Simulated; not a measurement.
SnBrF: single-point calculation

System: SnBrF (Ama2, 6 atoms in the cell).
Method: DFT, PBE, plane waves, PAW (unnamed code).

The structure was made by a generator, so it may or may not be a known phase.

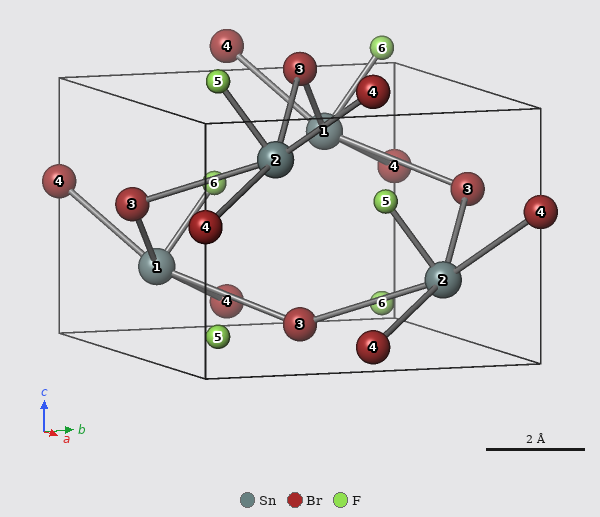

**Figure 1.** The input geometry (ball-and-stick view of the cell 2 times as large as that of the calculation, set on its symmetry axes, seen slightly off an axis; bonded neighbours outside the cell are drawn too; atoms are numbered from 1 in the order of the input). An atom can appear more than once, as a periodic image.

## Outcome

- outcome: refused by the program
- space group (tolerance 0.01 Å): Ama2 (40)
- hardware: 4 threads of Arm Neoverse N1, 98 GiB of memory available, shared host

## What went wrong

Settings chosen away from the usual ones: hamiltonian.pseudopotentials set to {"kind": "paw", "source": "jth"}; basis.ecutwfc removed. The program refused the input: “memory limit exceeded: the `scf loop` phase needs 10.51 GiB against the run's memory maximum of 8.00 GiB; largest carriers: wavefunctions 3.92 GiB, ion tables 1.62 GiB, density mixer 1.30 GiB, plane-wave basis 0.73 GiB, iteration grids 0.72 GiB …”

## Input file
```yaml
crystal:
  lattice:
    - [8.4336904, 0.0, 0.0]
    - [0.0, 3.6687917, 2.6308888]
    - [0.0, -3.6687917, 2.6308888]
  atoms:
    - { symbol: Sn, position: [0.25, 0.476859, 0.112945] }
    - { symbol: Sn, position: [0.75, 0.112945, 0.476859] }
    - { symbol: Br, position: [0.5, 0.594941, 0.594941] }
    - { symbol: Br, position: [0.0, 0.594941, 0.594941] }
    - { symbol: F, position: [0.75, 0.258595, 0.965615] }
    - { symbol: F, position: [0.25, 0.965615, 0.258595] }
kpoints:
  mp_grid: { grid: [4, 6, 6] }
hamiltonian:
  xc: pbe
  pseudopotentials: { kind: paw, source: jth }
scf:
  occupations: { method: gaussian, width: 0.02 }
output:
  forces: true
  eigenvalues: true
  stress: true
```

Launched with:
```bash
dft run input.yaml --threads 4 --pin off --max-ram 8192MiB --backend cpu --events-out ev --progress --plain --runs-dir out
```

## Log
```
Warning: [file] the checks of this Sn dataset prove no rule for summing its radial tables, as where they were carried onto another mesh than they were made on, and Gregory's rule is taken, under which a leading mesh point left out moves its sums only by what lay on the interval it spanned. That does not make them correct, and they differ from Quantum ESPRESSO's on this file; a re-export a fraction of a mesh step off can move them. hamiltonian.pseudopotentials.radial_quadrature: simpson_from_first_knot sums it by `pw.x`'s rule; on a PAW file no value gives `pw.x`'s numbers. What more to know: hamiltonian.pseudopotentials.radial_quadrature, in the input reference
Warning: [file] the checks of this Br dataset prove no rule for summing its radial tables, as where they were carried onto another mesh than they were made on, and Gregory's rule is taken, under which a leading mesh point left out moves its sums only by what lay on the interval it spanned. That does not make them correct, and they differ from Quantum ESPRESSO's on this file; a re-export a fraction of a mesh step off can move them. hamiltonian.pseudopotentials.radial_quadrature: simpson_from_first_knot sums it by `pw.x`'s rule; on a PAW file no value gives `pw.x`'s numbers. What more to know: hamiltonian.pseudopotentials.radial_quadrature, in the input reference
Warning: [file] the checks of this F dataset prove no rule for summing its radial tables, as where they were carried onto another mesh than they were made on, and Gregory's rule is taken, under which a leading mesh point left out moves its sums only by what lay on the interval it spanned. That does not make them correct, and they differ from Quantum ESPRESSO's on this file; a re-export a fraction of a mesh step off can move them. hamiltonian.pseudopotentials.radial_quadrature: simpson_from_first_knot sums it by `pw.x`'s rule; on a PAW file no value gives `pw.x`'s numbers. What more to know: hamiltonian.pseudopotentials.radial_quadrature, in the input reference
Engine: dft, aarch64-unknown-linux-gnu
Pseudopotentials: kind: paw
Pseudopotential: Sn, paw, valence charge 14, recommended cutoff 6600 eV (normal), Sn.paw
Pseudopotential: Br, paw, valence charge 7, recommended cutoff 300 eV (normal), Br.paw
Pseudopotential: F, paw, valence charge 7, recommended cutoff 1500 eV (normal), F.paw
Functional definition: PBE
  parameter kappa = 0.804
  parameter beta = 0.06672455060314922
  exchange = pbe_x(kappa = kappa, mu = beta*pi^2/3)
  correlation = pbe_c(beta = beta)
name one with --spill-dir DIR, on a local disk that has 3.92 GiB free on top of a fifth of its size, which is kept free (a 1 TiB disk: 208.72 GiB free)
with nothing else changed it takes a maximum of at least 10.51 GiB, with nothing to spare, and 11.57 GiB leaves up to a tenth: --max-ram 11.57GiB where that set the maximum, else more of the term that did, and with no share typed, where 11.57 GiB is over 0.88 of the host's memory or its container's limit, a share of 0.88 or more that holds the maximum too (--max-ram-frac F), where one does; The budget is ten elevenths of this run's memory maximum, which was set by `override`, `--max-ram`. Only more of that lifts it, as far as the next of its terms, where there is one: `probe`, the memory found free on the host or within its container's limit (plus what this process already holds); `hard-limit-fraction`, `--max-ram-frac`'s share of the host's memory or its container's limit, at most the whole. Or run on fewer --threads (every phase holds memory for each worker), or reduce the deck (k-points, bands, cutoff, basis.xc_grid; a resume cannot: its deck is fixed); --dry-run prints the memory plan (there is none under scf.eigensolver.kind: dense, nor of a phonons: deck that is refused for the q-mesh of its integrals; under relax.cell it leaves out what runs after the relaxation; the manual's page Python interface lists what else it leaves out, under The engine at run.memory_plan())
```

The unnamed-code run behind this (6 atoms in its input) lasted 15 s of wall time on 4 threads of Arm Neoverse N1. The machine was shared, so the time is rough. The unnamed code was a development build.
